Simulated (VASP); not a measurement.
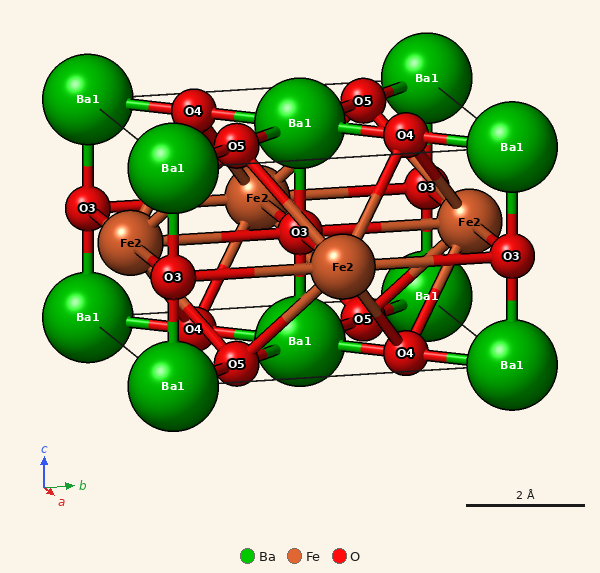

The structure as given in the input (ball-and-stick view of the cell 2 times as large as that of the calculation, set on its symmetry axes, seen slightly off an axis; atoms are numbered from 1 in the order of the input).

Run report: BaFeO$_{3}$, geometry relaxation (part 1 of 7)

- system: BaFeO$_{3}$ (5 atoms in the cell)
- method: Kohn-Sham DFT of a periodic cell, PBE, VASP PAW PBE potentials, recommended, spin-polarised (VASP 6.6.1)

The structure was made by swapping elements on the sites of another compound; it need not be a known phase.

## INCAR
```
PREC = Normal
ENCUT = 520
EDIFF = 1E-4
ISMEAR = 0
SIGMA = 0.15
LREAL = F
LASPH = T
NELM = 60
ALGO = Fast
ISIF = 3
LWAVE = F
LCHARG = F
ISPIN = 2
MAGMOM = 0 3 0 0 0
LORBIT = 11
LMAXMIX = 4
GGA = PE
IBRION = 2
NSW = 24
EDIFFG = -0.08
```

## KPOINTS
```
regular mesh
0
Gamma
  4 4 4
```

## POSCAR
```
BaFeO3
1.0
    2.6960706200     -2.9867773200      0.0000000000
    2.6960706200      2.9867773200      0.0000000000
    0.0000000000      0.0000000000      3.7979431400
Ba Fe O
1 1 3
Direct
    0.0000000000      0.0000000000      0.0000000000
    0.5000000000      0.5000000000      0.5000000000
    0.0000000000      0.0000000000      0.5000000000
    0.0000000000      0.5000000000      0.0000000000
    0.5000000000      0.0000000000      0.0000000000
```

Machine: 1 thread of Intel Xeon (Granite Rapids), 64 GiB of memory available, shared host.

Launch command:
```bash
cat potpaw_PBE.64/Ba_sv/POTCAR potpaw_PBE.64/Fe/POTCAR potpaw_PBE.64/O/POTCAR > POTCAR
mpirun -np 1 vasp_std > vasp.out
```

## OSZICAR
```
N       E                     dE             d eps       ncg     rms          rms(c)
DAV:   1     0.360476713053E+03    0.36048E+03   -0.18118E+04  2016   0.157E+03
DAV:   2     0.590688641131E+01   -0.35457E+03   -0.33294E+03  2504   0.392E+02
DAV:   3    -0.340149697580E+02   -0.39922E+02   -0.37772E+02  2680   0.136E+02
DAV:   4    -0.357118943865E+02   -0.16969E+01   -0.16777E+01  2856   0.261E+01
DAV:   5    -0.357761543768E+02   -0.64260E-01   -0.64193E-01  2664   0.429E+00    0.686E+01
RMM:   6    -0.781912611716E+02   -0.42415E+02   -0.27895E+02  2398   0.156E+02    0.143E+02
RMM:   7    -0.261182585259E+02    0.52073E+02   -0.90666E+01  2034   0.857E+01    0.439E+01
RMM:   8    -0.194401668247E+02    0.66781E+01   -0.22381E+01  2186   0.300E+01    0.370E+01
RMM:   9    -0.170296156738E+02    0.24106E+01   -0.37615E+00  2210   0.163E+01    0.144E+01
RMM:  10    -0.174593106151E+02   -0.42969E+00   -0.13584E+00  2229   0.781E+00    0.147E+01
RMM:  11    -0.175145327796E+02   -0.55222E-01   -0.42770E-01  2213   0.472E+00    0.104E+01
RMM:  12    -0.173622093879E+02    0.15232E+00   -0.13051E-01  2314   0.239E+00    0.649E+00
RMM:  13    -0.173876417147E+02   -0.25432E-01   -0.48917E-02  2401   0.146E+00    0.539E+00
RMM:  14    -0.173326689662E+02    0.54973E-01   -0.30299E-02  2283   0.125E+00    0.446E+00
RMM:  15    -0.172492914876E+02    0.83377E-01   -0.89359E-02  2418   0.196E+00    0.141E+00
RMM:  16    -0.172618325114E+02   -0.12541E-01   -0.68684E-03  2211   0.610E-01    0.127E+00
RMM:  17    -0.172611516245E+02    0.68089E-03   -0.19021E-03  1950   0.250E-01    0.118E+00
RMM:  18    -0.172598083231E+02    0.13433E-02   -0.69301E-04  1582   0.176E-01    0.101E+00
RMM:  19    -0.172585600069E+02    0.12483E-02   -0.11272E-03  1786   0.204E-01    0.653E-01
RMM:  20    -0.172583018416E+02    0.25817E-03   -0.32414E-04  1457   0.123E-01    0.550E-01
RMM:  21    -0.172576602559E+02    0.64159E-03   -0.38040E-04  1492   0.133E-01    0.337E-01
RMM:  22    -0.172573428146E+02    0.31744E-03   -0.29615E-04  1448   0.114E-01    0.173E-01
RMM:  23    -0.172573245394E+02    0.18275E-04   -0.14030E-04  1296   0.850E-02
   1 F= -.17257325E+02 E0= -.17238020E+02  d E =-.172573E+02  mag=     3.4675
       N       E                     dE             d eps       ncg     rms          rms(c)
DAV:   1    -0.134620500227E+03   -0.11736E+03   -0.29879E+03  2016   0.453E+02    0.166E+02
RMM:   2    -0.147925063912E+03   -0.13305E+02   -0.21010E+02  2579   0.926E+01    0.935E+01
RMM:   3    -0.472692447895E+02    0.10066E+03   -0.10856E+02  2084   0.704E+01    0.563E+01
RMM:   4    -0.338717976060E+02    0.13397E+02   -0.69001E+01  2271   0.587E+01    0.499E+01
RMM:   5    -0.354454471648E+02   -0.15736E+01   -0.14359E+01  2336   0.216E+01    0.514E+01
RMM:   6    -0.559898332192E+02   -0.20544E+02   -0.84029E+01  2974   0.746E+01    0.465E+01
RMM:   7    -0.340446633690E+02    0.21945E+02   -0.10255E+01  2167   0.238E+01    0.359E+01
RMM:   8    -0.272318994221E+02    0.68128E+01   -0.56124E+00  2214   0.120E+01    0.364E+01
RMM:   9    -0.185278094463E+02    0.87041E+01   -0.48723E+00  2417   0.121E+01    0.231E+01
RMM:  10    -0.188561971752E+02   -0.32839E+00   -0.36915E-01  2212   0.366E+00    0.265E+01
RMM:  11    -0.186114155509E+02    0.24478E+00   -0.82739E-02  2458   0.154E+00    0.237E+01
RMM:  12    -0.191309883602E+02   -0.51957E+00   -0.88032E-02  2313   0.174E+00    0.239E+01
RMM:  13    -0.186018657827E+02    0.52912E+00   -0.44427E-01  2754   0.348E+00    0.153E+01
RMM:  14    -0.185490057669E+02    0.52860E-01   -0.50639E-02  2291   0.141E+00    0.120E+01
RMM:  15    -0.186800700406E+02   -0.13106E+00   -0.46651E-02  2271   0.147E+00    0.128E+01
RMM:  16    -0.187450674095E+02   -0.64997E-01   -0.16767E-02  2235   0.761E-01    0.129E+01
RMM:  17    -0.187376781090E+02    0.73893E-02   -0.84004E-03  2099   0.626E-01    0.135E+01
RMM:  18    -0.187554658482E+02   -0.17788E-01   -0.17435E-02  2308   0.672E-01    0.141E+01
RMM:  19    -0.195861366090E+02   -0.83067E+00   -0.90843E-01  3497   0.467E+00    0.254E+01
RMM:  20    -0.183350362129E+02    0.12511E+01   -0.30726E-01  3318   0.371E+00    0.127E+01
RMM:  21    -0.187731574243E+02   -0.43812E+00   -0.23828E-01  3347   0.286E+00    0.156E+01
RMM:  22    -0.187736218337E+02   -0.46441E-03   -0.24800E-02  2481   0.902E-01    0.151E+01
RMM:  23    -0.187381761547E+02    0.35446E-01   -0.24518E-02  2572   0.881E-01    0.155E+01
RMM:  24    -0.186459436086E+02    0.92233E-01   -0.23411E-02  2557   0.770E-01    0.148E+01
RMM:  25    -0.188758154972E+02   -0.22987E+00   -0.58118E-02  2859   0.167E+00    0.168E+01
RMM:  26    -0.191272372938E+02   -0.25142E+00   -0.43102E-01  3417   0.455E+00    0.204E+01
RMM:  27    -0.190841985699E+02    0.43039E-01   -0.14695E-02  2489   0.649E-01    0.207E+01
RMM:  28    -0.189070077830E+02    0.17719E+00   -0.79508E-03  2342   0.642E-01    0.205E+01
RMM:  29    -0.182739163175E+02    0.63309E+00   -0.63467E-02  3043   0.165E+00    0.201E+01
RMM:  30    -0.175863671088E+02    0.68755E+00   -0.71461E-02  3127   0.160E+00    0.174E+01
RMM:  31    -0.175775147532E+02    0.88524E-02   -0.12875E-02  2351   0.803E-01    0.174E+01
RMM:  32    -0.177157395985E+02   -0.13822E+00   -0.86612E-03  2370   0.659E-01    0.178E+01
RMM:  33    -0.177336687032E+02   -0.17929E-01   -0.55037E-03  2371   0.477E-01    0.192E+01
RMM:  34    -0.177968560349E+02   -0.63187E-01   -0.30113E-03  1995   0.384E-01    0.190E+01
RMM:  35    -0.180112052502E+02   -0.21435E+00   -0.31290E-02  2893   0.110E+00    0.179E+01
RMM:  36    -0.182677970475E+02   -0.25659E+00   -0.10047E-01  3280   0.185E+00    0.163E+01
RMM:  37    -0.184666585424E+02   -0.19886E+00   -0.24635E-02  2986   0.101E+00    0.160E+01
RMM:  38    -0.184133609354E+02    0.53298E-01   -0.94015E-03  2614   0.559E-01    0.160E+01
RMM:  39    -0.184023216384E+02    0.11039E-01   -0.60368E-03  2447   0.435E-01    0.164E+01
RMM:  40    -0.183673381194E+02    0.34984E-01   -0.72880E-02  3171   0.147E+00    0.172E+01
RMM:  41    -0.184981561153E+02   -0.13082E+00   -0.20892E-02  2890   0.970E-01    0.174E+01
RMM:  42    -0.184722144585E+02    0.25942E-01   -0.22559E-03  1960   0.303E-01    0.174E+01
RMM:  43    -0.184002368901E+02    0.71978E-01   -0.42253E-02  3096   0.123E+00    0.167E+01
RMM:  44    -0.180864889552E+02    0.31375E+00   -0.34650E-01  3488   0.354E+00    0.897E+00
RMM:  45    -0.182298265866E+02   -0.14334E+00   -0.13396E-01  3312   0.251E+00    0.802E+00
RMM:  46    -0.181202427187E+02    0.10958E+00   -0.52450E-02  2887   0.128E+00    0.810E+00
RMM:  47    -0.178838674211E+02    0.23638E+00   -0.76712E-02  3286   0.157E+00    0.861E+00
RMM:  48    -0.180609585412E+02   -0.17709E+00   -0.22826E-02  3053   0.985E-01    0.796E+00
RMM:  49    -0.181771960709E+02   -0.11624E+00   -0.79231E-02  3192   0.174E+00    0.985E+00
RMM:  50    -0.182741385223E+02   -0.96942E-01   -0.61474E-02  3179   0.152E+00    0.115E+01
RMM:  51    -0.181678469734E+02    0.10629E+00   -0.14912E-02  2853   0.832E-01    0.113E+01
RMM:  52    -0.183628316319E+02   -0.19498E+00   -0.29399E-01  3493   0.355E+00    0.142E+01
RMM:  53    -0.180691891528E+02    0.29364E+00   -0.86507E-02  2815   0.141E+00    0.141E+01
RMM:  54    -0.179632889821E+02    0.10590E+00   -0.71572E-03  2344   0.457E-01    0.139E+01
RMM:  55    -0.180630425969E+02   -0.99754E-01   -0.48494E-03  2323   0.417E-01    0.138E+01
RMM:  56    -0.186603662378E+02   -0.59732E+00   -0.65899E-02  3197   0.171E+00    0.138E+01
RMM:  57    -0.204440711970E+02   -0.17837E+01   -0.13631E+00  3571   0.710E+00    0.220E+01
RMM:  58    -0.204009309238E+02    0.43140E-01   -0.83522E-02  3277   0.190E+00    0.229E+01
RMM:  59    -0.203150188586E+02    0.85912E-01   -0.99305E-03  2796   0.651E-01    0.231E+01
RMM:  60    -0.202897075732E+02    0.25311E-01   -0.73494E-03  2489   0.578E-01
   2 F= -.20289708E+02 E0= -.20240515E+02  d E =-.303238E+01  mag=     0.6838
       N       E                     dE             d eps       ncg     rms          rms(c)
DAV:   1    -0.171813124091E+02    0.31337E+01   -0.64011E+03  2440   0.304E+02    0.108E+02
RMM:   2     0.100071801045E+03    0.11725E+03   -0.18142E+02  2061   0.660E+01    0.488E+01
RMM:   3     0.132025000274E+03    0.31953E+02   -0.71127E+01  2089   0.338E+01    0.744E+01
RMM:   4     0.179980849784E+03    0.47956E+02   -0.74738E+01  2202   0.362E+01    0.492E+01
RMM:   5     0.172217379187E+03   -0.77635E+01   -0.12814E+01  2098   0.165E+01    0.572E+01
RMM:   6     0.181324364996E+03    0.91070E+01   -0.90758E+00  2271   0.111E+01    0.178E+01
RMM:   7     0.178685992910E+03   -0.26384E+01   -0.38255E+00  2412   0.676E+00    0.237E+01
RMM:   8     0.179001818684E+03    0.31583E+00   -0.10749E+00  2570   0.302E+00    0.250E+01
RMM:   9     0.179333604956E+03    0.33179E+00   -0.44521E-01  2724   0.150E+00    0.252E+01
RMM:  10     0.179591030964E+03    0.25743E+00   -0.23653E-01  2681   0.101E+00    0.252E+01
RMM:  11     0.179439123365E+03   -0.15191E+00   -0.15813E-01  2435   0.117E+00    0.255E+01
RMM:  12     0.179048877815E+03   -0.39025E+00   -0.13529E+00  3060   0.445E+00    0.186E+01
RMM:  13     0.182249284534E+03    0.32004E+01   -0.37920E+00  3121   0.757E+00    0.183E+01
RMM:  14     0.201651784935E+03    0.19403E+02   -0.11850E+01  3204   0.160E+01    0.186E+01
RMM:  15     0.199418704055E+03   -0.22331E+01   -0.13503E+00  2642   0.476E+00    0.169E+01
RMM:  16     0.202645006494E+03    0.32263E+01   -0.50363E-01  2587   0.258E+00    0.171E+01
RMM:  17     0.204573057230E+03    0.19281E+01   -0.25429E-01  2545   0.200E+00    0.187E+01
RMM:  18     0.207527084139E+03    0.29540E+01   -0.31962E-01  2466   0.192E+00    0.180E+01
RMM:  19     0.204278127088E+03   -0.32490E+01   -0.83162E-01  2895   0.382E+00    0.173E+01
RMM:  20     0.205169498794E+03    0.89137E+00   -0.15982E+00  3252   0.521E+00    0.201E+01
RMM:  21     0.205256478321E+03    0.86980E-01   -0.33498E-01  2719   0.167E+00    0.194E+01
RMM:  22     0.207342283654E+03    0.20858E+01   -0.47448E-01  2889   0.230E+00    0.211E+01
RMM:  23     0.207582829059E+03    0.24055E+00   -0.27177E-01  2671   0.818E-01    0.223E+01
RMM:  24     0.206007106544E+03   -0.15757E+01   -0.22984E-01  2550   0.106E+00    0.210E+01
RMM:  25     0.205188012172E+03   -0.81909E+00   -0.32519E-01  2783   0.141E+00    0.207E+01
RMM:  26     0.205540738251E+03    0.35273E+00   -0.18503E+00  3285   0.458E+00    0.184E+01
RMM:  27     0.205620343396E+03    0.79605E-01   -0.90398E-01  2714   0.136E+00    0.183E+01
RMM:  28     0.203040546838E+03   -0.25798E+01   -0.60042E-01  2923   0.248E+00    0.178E+01
RMM:  29     0.201920659626E+03   -0.11199E+01   -0.34825E-01  2791   0.167E+00    0.180E+01
RMM:  30     0.201874325109E+03   -0.46335E-01   -0.25768E-01  2474   0.555E-01    0.181E+01
RMM:  31     0.201411046887E+03   -0.46328E+00   -0.31519E-01  2491   0.822E-01    0.178E+01
RMM:  32     0.201502509987E+03    0.91463E-01   -0.13331E-01  2441   0.585E-01    0.178E+01
RMM:  33     0.203505657462E+03    0.20031E+01   -0.13012E+00  3394   0.386E+00    0.171E+01
RMM:  34     0.202900158669E+03   -0.60550E+00   -0.62680E-01  3290   0.189E+00    0.170E+01
RMM:  35     0.201776431497E+03   -0.11237E+01   -0.38553E-01  3211   0.169E+00    0.173E+01
RMM:  36     0.209650009521E+03    0.78736E+01   -0.13605E+00  3482   0.490E+00    0.196E+01
RMM:  37     0.204468885068E+03   -0.51811E+01   -0.15308E+00  3522   0.542E+00    0.190E+01
RMM:  38     0.204519661826E+03    0.50777E-01   -0.42555E-01  2990   0.145E+00    0.189E+01
RMM:  39     0.203429503113E+03   -0.10902E+01   -0.45797E-01  2957   0.140E+00    0.187E+01
RMM:  40     0.202349140778E+03   -0.10804E+01   -0.34592E-01  3060   0.162E+00    0.187E+01
RMM:  41     0.196743730329E+03   -0.56054E+01   -0.10735E+00  3500   0.482E+00    0.181E+01
RMM:  42     0.198777496635E+03    0.20338E+01   -0.21755E+00  3542   0.628E+00    0.218E+01
RMM:  43     0.196985402699E+03   -0.17921E+01   -0.99659E-01  3376   0.334E+00    0.236E+01
RMM:  44     0.197379555084E+03    0.39415E+00   -0.63996E-01  3001   0.171E+00    0.243E+01
RMM:  45     0.197306449299E+03   -0.73106E-01   -0.37018E-01  2841   0.104E+00    0.240E+01
RMM:  46     0.196656277601E+03   -0.65017E+00   -0.42620E-01  3080   0.227E+00    0.255E+01
RMM:  47     0.188759213235E+03   -0.78971E+01   -0.27338E+00  3481   0.741E+00    0.244E+01
RMM:  48     0.189501379833E+03    0.74217E+00   -0.12878E+00  3478   0.464E+00    0.201E+01
RMM:  49     0.188285567491E+03   -0.12158E+01   -0.28198E+00  3513   0.673E+00    0.152E+01
RMM:  50     0.188574374214E+03    0.28881E+00   -0.84845E-01  3368   0.307E+00    0.172E+01
RMM:  51     0.187216362402E+03   -0.13580E+01   -0.96622E-01  3396   0.340E+00    0.158E+01
RMM:  52     0.191987555121E+03    0.47712E+01   -0.52077E+00  3555   0.102E+01    0.189E+01
RMM:  53     0.193890612713E+03    0.19031E+01   -0.12863E+00  3491   0.438E+00    0.172E+01
RMM:  54     0.193376263510E+03   -0.51435E+00   -0.96994E-01  3396   0.346E+00    0.200E+01
RMM:  55     0.194459531790E+03    0.10833E+01   -0.59551E-01  3404   0.313E+00    0.173E+01
RMM:  56     0.193170097758E+03   -0.12894E+01   -0.83459E-01  3401   0.402E+00    0.165E+01
RMM:  57     0.199463957427E+03    0.62939E+01   -0.57261E+00  3543   0.978E+00    0.174E+01
RMM:  58     0.202131765302E+03    0.26678E+01   -0.62174E-01  3421   0.335E+00    0.187E+01
RMM:  59     0.205934720902E+03    0.38030E+01   -0.33170E-01  3291   0.235E+00    0.211E+01
RMM:  60     0.206982190840E+03    0.10475E+01   -0.17114E-01  2755   0.126E+00
   3 F= 0.20698219E+03 E0= 0.20704171E+03  d E =0.224240E+03  mag=    -1.2451
       N       E                     dE             d eps       ncg     rms          rms(c)
DAV:   1    -0.143045039083E+03   -0.34898E+03   -0.60613E+03  2384   0.463E+02    0.124E+02
RMM:   2     0.111777978734E+03    0.25482E+03   -0.16594E+02  2665   0.253E+02    0.662E+01
RMM:   3     0.140820000554E+03    0.29042E+02   -0.28032E+02  2755   0.154E+02    0.621E+01
RMM:   4     0.166103820676E+03    0.25284E+02   -0.12742E+02  2876   0.688E+01    0.402E+01
RMM:   5     0.173551654003E+03    0.74478E+01   -0.31124E+01  3078   0.333E+01    0.410E+01
RMM:   6     0.173110992713E+03   -0.44066E+00   -0.26198E+01  3185   0.213E+01    0.881E+01
RMM:   7     0.173053130894E+03   -0.57862E-01   -0.35216E+01  3089   0.285E+01    0.154E+02
RMM:   8     0.172474093684E+03   -0.57904E+00   -0.12254E+01  3294   0.175E+01    0.196E+02
RMM:   9     0.171498231875E+03   -0.97586E+00   -0.82169E+00  3454   0.142E+01    0.214E+02
RMM:  10     0.171635975077E+03    0.13774E+00   -0.62053E+00  3091   0.136E+01    0.265E+02
RMM:  11     0.171440267468E+03   -0.19571E+00   -0.17903E+00  3332   0.102E+01    0.261E+02
RMM:  12     0.166227170514E+03   -0.52131E+01   -0.20932E+01  3101   0.180E+01    0.243E+02
RMM:  13     0.151352680867E+03   -0.14874E+02   -0.49436E+01  3249   0.267E+01    0.240E+02
RMM:  14     0.151047578815E+03   -0.30510E+00   -0.35408E+01  3399   0.246E+01    0.263E+02
RMM:  15     0.142705359168E+03   -0.83422E+01   -0.31025E+01  3373   0.220E+01    0.305E+02
RMM:  16     0.140832468541E+03   -0.18729E+01   -0.18375E+01  3403   0.167E+01    0.335E+02
RMM:  17     0.138316752726E+03   -0.25157E+01   -0.10867E+01  3371   0.151E+01    0.354E+02
RMM:  18     0.137763121701E+03   -0.55363E+00   -0.76592E+00  3366   0.138E+01    0.369E+02
RMM:  19     0.138103100259E+03    0.33998E+00   -0.71870E+00  3310   0.140E+01    0.377E+02
RMM:  20     0.147811138798E+03    0.97080E+01   -0.14608E+01  3198   0.169E+01    0.382E+02
RMM:  21     0.156970713122E+03    0.91596E+01   -0.10154E+01  3301   0.159E+01    0.374E+02
RMM:  22     0.172971410595E+03    0.16001E+02   -0.49943E+01  3356   0.281E+01    0.293E+02
RMM:  23     0.166857605298E+03   -0.61138E+01   -0.70481E+00  3354   0.160E+01    0.327E+02
RMM:  24     0.163756608379E+03   -0.31010E+01   -0.40129E+00  3432   0.119E+01    0.338E+02
RMM:  25     0.168205624738E+03    0.44490E+01   -0.34064E+00  3384   0.104E+01    0.334E+02
RMM:  26     0.169941213551E+03    0.17356E+01   -0.26454E+00  3463   0.959E+00    0.334E+02
RMM:  27     0.168700014763E+03   -0.12412E+01   -0.11603E+00  3379   0.912E+00    0.338E+02
RMM:  28     0.168550129345E+03   -0.14989E+00   -0.14152E+00  3499   0.816E+00    0.341E+02
RMM:  29     0.172488146235E+03    0.39380E+01   -0.10757E+01  3391   0.163E+01    0.319E+02
RMM:  30     0.171593363947E+03   -0.89478E+00   -0.35642E-01  3448   0.854E+00    0.324E+02
RMM:  31     0.173776048008E+03    0.21827E+01   -0.55592E+00  3384   0.116E+01    0.316E+02
RMM:  32     0.172576642297E+03   -0.11994E+01    0.37504E-01  3448   0.794E+00    0.320E+02
RMM:  33     0.172911477579E+03    0.33484E+00   -0.11044E+00  3370   0.788E+00    0.319E+02
RMM:  34     0.174088427097E+03    0.11769E+01   -0.69713E-01  3390   0.824E+00    0.322E+02
RMM:  35     0.172193746466E+03   -0.18947E+01   -0.16572E+01  3430   0.161E+01    0.301E+02
RMM:  36     0.172344270466E+03    0.15052E+00   -0.76157E+00  3500   0.122E+01    0.299E+02
RMM:  37     0.172211666987E+03   -0.13260E+00   -0.28581E+00  3447   0.109E+01    0.293E+02
RMM:  38     0.170311776545E+03   -0.18999E+01   -0.11659E+00  3468   0.877E+00    0.295E+02
RMM:  39     0.170813558630E+03    0.50178E+00   -0.57632E-01  3420   0.729E+00    0.294E+02
RMM:  40     0.173456433762E+03    0.26429E+01   -0.51849E+00  3412   0.106E+01    0.290E+02
RMM:  41     0.175481183756E+03    0.20247E+01   -0.57242E+00  3437   0.105E+01    0.288E+02
RMM:  42     0.173750854268E+03   -0.17303E+01   -0.35308E+00  3435   0.100E+01    0.275E+02
RMM:  43     0.176451493199E+03    0.27006E+01   -0.62596E+00  3465   0.111E+01    0.264E+02
```

The PBE cell relaxation behind this (5 atoms in its input) needed 13 min (wall time) on one MPI rank of Intel Xeon 6975P-C (Granite Rapids). The machine was shared with other jobs, which can slow a run.
